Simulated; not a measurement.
The Am⁷³⁺ ion; electrons: [Ar] 3d3 6s1 (high spin). Level of theory: scalar-relativistic Kohn-Sham, r2SCAN, spin-polarised, spherical densities, finite nucleus. Computed with the in-house radial solver.

```
Z 95
configuration [Ar] 3d3 6s1
relativity scalar-relativistic
functional r2scan,r2scan
spin polarised
nucleus finite rms 5.9048 fm
c 137.035999084
```

Wanted: the radial spin density.

The curve integrates to 4 unpaired electrons, held by 3d (+3) and 6s (+1). Its largest value, 27.1 electrons/bohr, lies near r = 0.10 bohr. Regions of the opposite sign are negligible.

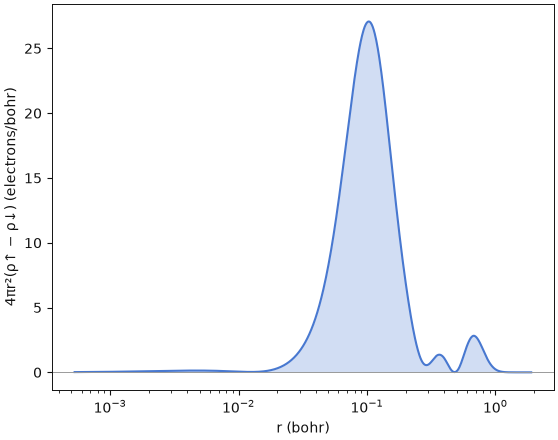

Run time: the run behind this took 0.14 s of wall time on one thread (processor not recorded).
